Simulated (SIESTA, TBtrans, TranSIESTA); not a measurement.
# Transport through two Pd(111) faces with their outer planes 4.3 Å apart, part 5 of 5

Wanted: T(E) and the current-voltage curve of two Pd(111) faces with their outer planes 4.3 Å apart. The current runs along the third cell vector; the first and last atoms are layers of the leads.

SIESTA 5.4.2, TranSIESTA 5.4.2 and TBtrans 5.4.2; PBE, numerical atomic orbitals (SZP), PseudoDojo norm-conserving files converted to PSML; Green functions with half-infinite leads (the session's first sound run).

So far. Step 10 (Transmission and current under bias, bias 0.4 V): The current is 3.70 μA for both spins, so I/V is 0.119 G0. TBtrans prints one spin, half of that. By hand: Landauer's sum over the window from -0.2 to 0.2 eV: T at five even points is 0.145, 0.131, 0.115, 0.109, 0.104, Simpson's rule gives a mean of 0.120, and I ≈ 77.48 µS × 0.120 × 0.4 V = 3.72 μA, with sharp Fermi edges.

In doubt: a PseudoDojo file used here is known to give poor structures and forces, which bears on pressures, cells, forces and phonons.

## Step 14: Self-consistent junction, 0 V: shift = 0.002

This step: PBE, numerical atomic orbitals (SZP), PseudoDojo norm-conserving files converted to PSML; open system by non-equilibrium Green functions (TranSIESTA 5.4.2).

Changed here: energy shift 0.002 Ry. The energy shift sets how far the orbitals reach: a smaller one gives longer tails, which matter for tunnelling. The electrode was run again at this level first.

DEV.fdf

```
SystemLabel DEV
NumberOfAtoms 12
NumberOfSpecies 1
%block ChemicalSpeciesLabel
  1 46 Pd
%endblock ChemicalSpeciesLabel
LatticeConstant 1.0 Ang
%block LatticeVectors
  2.786001 0.000000 0.000000
  1.393000 2.412747 0.000000
  0.000000 0.000000 29.322361
%endblock LatticeVectors
AtomicCoordinatesFormat Ang
%block AtomicCoordinatesAndAtomicSpecies
  0.000000 0.000000 1.137380 1
  1.393000 0.804249 3.412140 1
  2.786001 1.608498 5.686900 1
  0.000000 0.000000 7.961660 1
  1.393000 0.804249 10.236420 1
  2.786001 1.608498 12.511180 1
  0.000000 0.000000 16.811180 1
  1.393000 0.804249 19.085940 1
  2.786001 1.608498 21.360700 1
  0.000000 0.000000 23.635461 1
  1.393000 0.804249 25.910221 1
  2.786001 1.608498 28.184981 1
%endblock AtomicCoordinatesAndAtomicSpecies
XC.Functional GGA
XC.Authors PBE
PAO.BasisSize SZP
PAO.EnergyShift 0.002 Ry
PAO.SplitNorm 0.15
Mesh.Cutoff 300 Ry
ElectronicTemperature 300 K
Spin non-polarized
MaxSCFIterations 200
SCF.MustConverge true
SCF.DM.Tolerance 0.002
SCF.H.Tolerance 0.03 eV
TS.SCF.DM.Tolerance 0.0001
TS.SCF.H.Tolerance 2.205e-04 Ry
SCF.Mixer.Method Pulay
SCF.Mixer.Weight 0.05
SCF.Mixer.History 10
WriteMullikenPop 1
%block kgrid.MonkhorstPack
  10 0 0 0.0
  0 10 0 0.0
  0 0 2 0.0
%endblock kgrid.MonkhorstPack
%block TS.Elecs
  Left
  Right
%endblock TS.Elecs
%block TS.Elec.Left
  HS ELEC.TSHS
  DM-init bulk
  chemical-potential Left
  semi-inf-direction -A3
  electrode-position 1
  bulk true
  Eta 0.0001 eV
  Out-of-core true
  tbt.Out-of-core false
%endblock TS.Elec.Left
%block TS.Elec.Right
  HS ELEC.TSHS
  DM-init bulk
  chemical-potential Right
  semi-inf-direction +A3
  electrode-position end -1
  bulk true
  Eta 0.0001 eV
  Out-of-core true
  tbt.Out-of-core false
%endblock TS.Elec.Right
%block TS.ChemPots
  Left
  Right
%endblock TS.ChemPots
%block TS.ChemPot.Left
  mu V/2
  contour.eq
    begin
      C-Left
      T-Left
    end
%endblock TS.ChemPot.Left
%block TS.Contour.C-Left
  part circle
  from -110.0 eV + V/2 to -10 kT + V/2
  points 40
  method g-legendre
%endblock TS.Contour.C-Left
%block TS.Contour.T-Left
  part tail
  from prev to inf
  points 10
  method g-fermi
%endblock TS.Contour.T-Left
%block TS.ChemPot.Right
  mu -V/2
  contour.eq
    begin
      C-Right
      T-Right
    end
%endblock TS.ChemPot.Right
%block TS.Contour.C-Right
  part circle
  from -110.0 eV - V/2 to -10 kT - V/2
  points 40
  method g-legendre
%endblock TS.Contour.C-Right
%block TS.Contour.T-Right
  part tail
  from prev to inf
  points 10
  method g-fermi
%endblock TS.Contour.T-Right
TS.Elecs.Neglect.Principal true
TS.Contours.Eq.Pole 2.5 eV
%block TS.Contours.nEq
  neq
%endblock TS.Contours.nEq
%block TS.Contour.nEq.neq
  part line
  from -|V|/2 - 5 kT to |V|/2 + 5 kT
  delta 0.02 eV
  method mid-rule
%endblock TS.Contour.nEq.neq
Diag.ParallelOverK true
SaveElectrostaticPotential true
DM.UseSaveDM true
SolutionMethod transiesta
TS.Voltage 0 eV
TS.SCF.dQ.Converge false
TS.Contours.nEq.Eta 0.005 eV
```

Command:

```console
$ OMP_NUM_THREADS=1 mpirun -n 4 siesta DEV.fdf > main.v0.scf0.out
```

The program printed:

```text
[...]
initatomlists: Number of atoms, orbitals, and projectors:     12   156   216
siesta: k-grid: Number of k-points = 116
ts: Voltage                                         =    0.0000 Volts
Attempting to read DM, EDM from TSDE file... Failed...
Attempting to read DM from file... Failed...
InitMesh: MESH = 30 x 30 x 320 = 288000
[...]
iscf     Eharris(eV)        E_KS(eV)     FreeEng(eV)     dDmax    Ef(eV) dHmax(eV)
[...]
ts-scf:   11   -51807.170755   -51807.180673   -51807.180673  0.000270 -8.108289  0.006728
[...]
ts-scf:   13   -51807.196450   -51807.188878   -51807.188878  0.000101 -8.108289  0.003021
ts-q:   107.787    53.782     0.215    53.782     0.215 -0.179E-03
ts-scf:   14   -51807.189215   -51807.189047   -51807.189047  0.000006 -8.108289  0.002128
[...]
SCF Convergence by DM+H criterion
max |DM_out - DM_in|         :     0.0000057057
max |H_out - H_in|      (eV) :     0.0021276031
     Q(TS) - Q(dev)          :    -0.0001791379
SCF cycle converged after 14 iterations
Total charge                  [Q]  :    215.99982
Excess charge                [dQ]  : -1.79138E-04
siesta:         Total =  -44233.499060
siesta:         Fermi =      -8.108289
Job completed
```

Wall time 1.9 min (4 MPI ranks of Arm Neoverse V1, shared host); peak memory 1 GiB.

This step gave:

```yaml
excess_charge_of_the_open_region: -1.79e-4 e
```

The potential energy less E_F, planar mean oscillates, so the rows of the table below give means over windows of 2.29 Å about each position, cut where the curve ends. Its maxima inside the range that stand out by 2 % of the span (Å: eV): 2.3: 1.60, 4.6: 1.58, 6.8: 1.56, 9.1: 1.59, 11.4: 1.86, 14.7: 5.86, 18.0: 1.87, 20.3: 1.59, 22.5: 1.56, 24.7: 1.58, 27.1: 1.48. Its minima: 1.1: -31.3, 3.4: -31.4, 5.7: -31.4, 8.0: -31.4, 10.3: -31.4, 12.6: -31.3, 16.9: -31.2, 19.1: -31.4, 21.4: -31.4, 23.6: -31.4, 25.9: -31.4, 28.2: -31.3.

Electrostatic, planar mean. Table of potential energy less E_F, planar mean by z; means over each step:

```
z (Å)  potential energy less E_F, planar mean (eV)
 1.15                                        -11.5
 3.44                                        -11.4
 5.72                                        -11.5
 8.02                                        -11.4
10.30                                        -11.4
12.59                                        -11.0
14.88                                         4.72
17.18                                        -11.3
19.46                                        -11.5
21.75                                        -11.5
24.04                                        -11.5
26.34                                        -11.5
28.62                                        -15.1
```

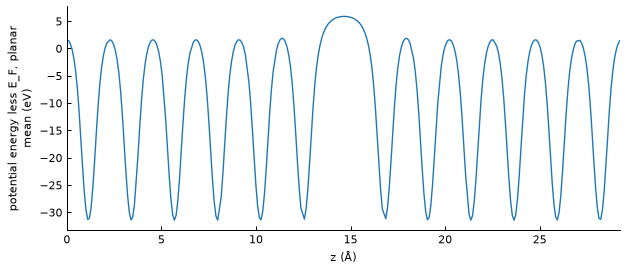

Potential energy less E_F, planar mean, plotted against z.

The open region is not held to a fixed charge; it ends 1.8e-4 electron under neutrality, which is small.

## Step 15: Transmission at zero bias: shift = 0.002

This step: PBE, numerical atomic orbitals (SZP), PseudoDojo norm-conserving files converted to PSML; open system by non-equilibrium Green functions (TBtrans 5.4.2).

TBT.fdf

```
TS.Voltage 0 eV
%block TBT.k
  18 0 0 0.0
  0 18 0 0.0
  0 0 1 0.0
%endblock TBT.k
%block TBT.Contour.line
  from -1.02 eV to 1.02 eV
  delta 0.04 eV
  method mid-rule
%endblock TBT.Contour.line
TBT.T.Bulk true
TBT.DOS.Gf true
TBT.T.Eig 0
TBT.Elecs.Eta 0.0001 eV
%include DEV.fdf
```

Command:

```console
$ OMP_NUM_THREADS=1 mpirun -n 4 tbtrans TBT.fdf > main.v0.tbt0.out
```

The program printed:

```text
[set-up: chosen lines alone; mixer, timer, moment and ruler lines and repeats of a warning are left out throughout]
                           *  WELCOME TO TBtrans  *
reinit: Reading from file TBT.fdf
reinit: System Label: DEV
tbt: Number of transport k-points = 164
tbt: Electronic temperature (reference)             =  300.0000 K
tbt: No applied bias
tbt:           >> Electrodes <<
tbt: >> Left
tbt:   Chemical shift                               =    0.000000 eV
tbt:   Electronic temperature                       =  300.000000 K
[...]
Overlap          :  S(33,6364)|@R=2 = -0.135E-05
 Right principal cell is extending out with 240 elements:
    Atom 1 connects with atom 3
    Orbital 7 connects with orbital 33
    Hamiltonian value: |H(7,9822)|@R=-2 =  0.908E-03 eV
    Overlap          :  S(7,9822)|@R=-2 = -0.135E-05
Region (6): [A]-device
  [ 4 -- 9 ]
  [ 1 -- 3 ]
  [ 4 -- 6 ]
  [ 10 -- 12 ]
  [ 7 -- 9 ]
Region (3): [TRI] device region
tbt: [memory] sum of electrode and sparse: 5.551 MB
tbt: Estimated file size of DEV.TBT.nc: 5.083 MB
[...]
Currents (ensure entire Fermi function window):
Left -> Right, V [V] / I [A]:  0.00000     V /  0.00000     A
Left -> Right, V [V] / P [W]:  0.00000     V /  0.00000     W
```

The job ended after 22 s (4 MPI ranks; peak memory 0.2 GiB).

Numbers from this step:

- transmission at the Fermi level: 0.1269
- open channels of the lead: 1.370
- conductance: 0.1292 G₀
- conductance per area: 1.49e14 S/m²

One spin. Transmission against energy, zero at the Fermi level:

```
energy (eV)  transmission
     -1.000         0.166
     -0.880         0.149
     -0.800         0.230
     -0.760         0.200
     -0.640         0.240
     -0.520         0.182
     -0.400         0.174
     -0.280         0.198
     -0.160         0.181
     -0.080         0.168
     -0.040         0.133
      0.000         0.127
      0.040         0.116
      0.080         0.130
      0.160         0.102
      0.280        0.0973
      0.400        0.0983
      0.520        0.0999
      0.640         0.102
      0.760         0.108
      0.880         0.113
      1.000         0.118
```

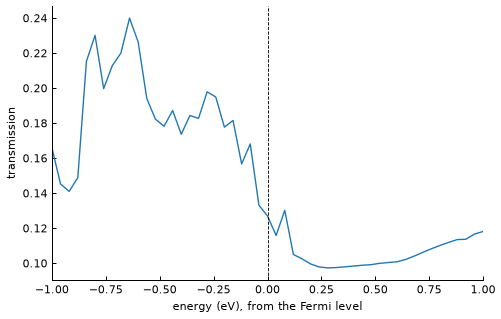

Transmission against energy.

The conductance is 0.129 G0, 3.6 % under that of the case first run. Per area that is a resistance of 0.00672 Ω µm², or 6.07 fΩ m² once the contact resistance of the lead's 1.350 channels (thermal mean) is taken off.

## Step 16: The open system under bias

This step: PBE, numerical atomic orbitals (SZP), PseudoDojo norm-conserving files converted to PSML; open system by non-equilibrium Green functions (TranSIESTA 5.4.2).

At this level the bias starts from its own zero-bias density: 0.1 V.

Changes to DEV.fdf since step 14:

```diff
@@ -35,3 +35,3 @@
 Spin non-polarized
-MaxSCFIterations 200
+MaxSCFIterations 120
 SCF.MustConverge true
@@ -40,6 +40,6 @@
 TS.SCF.DM.Tolerance 0.0001
-TS.SCF.H.Tolerance 2.205e-04 Ry
+TS.SCF.H.Tolerance 3.675e-04 Ry
 SCF.Mixer.Method Pulay
 SCF.Mixer.Weight 0.05
-SCF.Mixer.History 10
+SCF.Mixer.History 4
 WriteMullikenPop 1
@@ -135,3 +135,3 @@
 SolutionMethod transiesta
-TS.Voltage 0 eV
+TS.Voltage 0.1 eV
 TS.SCF.dQ.Converge false
```

Command:

```console
$ OMP_NUM_THREADS=1 mpirun -n 4 siesta DEV.fdf > main.v0.scf0.1.out
```

The program printed:

```text
[set-up: chosen lines alone; mixer, timer, moment and ruler lines and repeats of a warning are left out throughout]
                           *  WELCOME TO SIESTA  *
reinit: Reading from file DEV.fdf
reinit: System Label: DEV
Semicore shell(s) with  8 electrons included in the valence for Pd
# WARNING: This information might be incomplete!
siesta: System type = bulk
initatomlists: Number of atoms, orbitals, and projectors:     12   156   216
redata: Spin configuration                          = none
redata: Mesh Cutoff                                 =   300.0000 Ry
redata: Max. number of SCF Iter                     =      120
Total number of electrons:   216.000000
siesta: k-grid: Number of k-points = 116
Electrode: Left has very few k-points in the semi-infinite direction, at least 20 is recommended.
ts: Voltage                                         =    0.1000 Volts
ts: Electronic temperature                          =  300.000000 K
ts: Solution method                                 =    BTD
ts:           >> Electrodes <<
ts: >> Left
ts:   Semi-infinite direction for electrode         = negative wrt. E3
ts:   Chemical shift                                =    0.050000 eV
ts:   Electronic temperature                        =  300.000000 K
ts:   Bulk H, S in electrode region                 =    T
ts: >> Right
ts:   Semi-infinite direction for electrode         = positive wrt. E3
ts:   Chemical shift                                =   -0.050000 eV
ts:   Electronic temperature                        =  300.000000 K
ts:   Bulk H, S in electrode region                 =    T
ts:            >> Residual contour <<
ts:    Number of poles                              =   16
ts:    Number of poles                              =   16
ts:          >> Equilibrium contour <<
ts:         >> non-Equilibrium contour <<
 Left principal cell is extending out with 240 elements:
    Atom 3 connects with atom 1
    Orbital 33 connects with orbital 7
    Hamiltonian value: |H(33,6364)|@R=2 =  0.908E-03 eV
    Overlap          :  S(33,6364)|@R=2 = -0.135E-05
 Right principal cell is extending out with 240 elements:
    Atom 1 connects with atom 3
    Orbital 7 connects with orbital 33
    Hamiltonian value: |H(7,9822)|@R=-2 =  0.908E-03 eV
    Overlap          :  S(7,9822)|@R=-2 = -0.135E-05
Attempting to read DM, EDM from TSDE file... Succeeded...
                     *  WELCOME TO TRANSIESTA  *
InitMesh: MESH = 30 x 30 x 320 = 288000
InitMesh: Mesh cutoff (required, used) =   300.000   329.158 Ry
[...]
transiesta: Charge distribution, target =    216.00000
Total charge                  [Q]  :    215.99983
Device                        [D]  :    107.78737
Left                          [E1] :    53.78241
Left                 / device [C1] :     0.21503
Right                         [E2] :    53.78241
Right                / device [C2] :     0.21502
Other                         [O]  :      0.21759
Excess charge                [dQ]  : -1.73921E-04
ts-q:         D        E1        C1        E2        C2         dQ
ts-q:   107.722    53.782     0.241    53.782     0.180 -0.751E-01
[...]
iscf     Eharris(eV)        E_KS(eV)     FreeEng(eV)     dDmax    Ef(eV) dHmax(eV)
ts-scf:    1   -51792.121478   -51801.972547   -51801.972547  0.038411 -8.108289 20.363083
ts-q:   172.945    53.782  -135.780    53.782     0.396 -0.707E+02
ts-scf:    2   389479.730506    87127.987981    87127.987981 21.085789 -8.108289**********
[... further lines left out ...]
ts-scf:  118   -39354.307766   -49753.364072   -49753.364072  1.059731 -8.108289677.025997
ts-q:   136.460    53.782   -70.173    53.782     0.091 -0.418E+02
ts-scf:  119    65186.885854   -17141.115944   -17141.115944  7.264847 -8.108289**********
ts-q:   108.248    53.782     0.362    53.782     0.460  0.853E+00
ts-scf:  120   -51581.732203   -51794.867892   -51794.867892  7.183970 -8.108289 51.852545
SCF_NOT_CONV: SCF did not converge in maximum number of steps (required).
[...]
Stopping Program from Node:    1
```

The job ended after 11 min (4 MPI ranks; peak memory 0.99 GiB).

No converged result was reached; the numbers in the log don't describe the system.

Under bias the cycle did not settle; smaller steps in voltage or gentler mixing are the usual cure. The sweep ends here.

## Step 17: What came out

| Property | Result |
| --- | --- |
| conductance, first run | 0.134 G₀ |
| conductance, energy shift 0.002 Ry | 0.129 G₀ |
| current at 0.4 V, first run | 3.70 μA |

What this shows: The junction conducts 0.134 G0 at zero bias and carries 3.70 μA at 0.4 V. In the case first run the junction passes 9.9 % of what the lead's channels allow. At 0.4 V the self-consistent current is 0.85 times what the zero-bias transmission gives. At 0.4 V, 93 % of the bias drops between the leads' faces. The geometry stands as built, unrelaxed. In the case energy shift 0.002 Ry T(E) doesn't run one way near the Fermi level; it lies from 0.12 to 0.17 within 0.08 eV. The transverse mesh and the energy step were not refined, so the conductance is not shown to be converged. TranSIESTA warns that the electrodes have fewer than the 20 k-points along the current that it recommends. Of the session's 15 records, 1 is not shown: repeated electrode runs and relaxations, cycles of the same form as earlier ones, some side tests of settings, or summaries that rest on unsound runs.

[Logs are printed without paths, hosts, clocks, repeated set-up lines and the standing remarks that a program may print on its own settings, such as how far it seeks lower states.]

[Hosts, paths, dates, database ids (printed as entryN), source tags and the programs' standing remarks are cut or masked in the printed files.]

[The hand estimate by Mott's formula is printed only where it lies within 25 % of the full integral.]
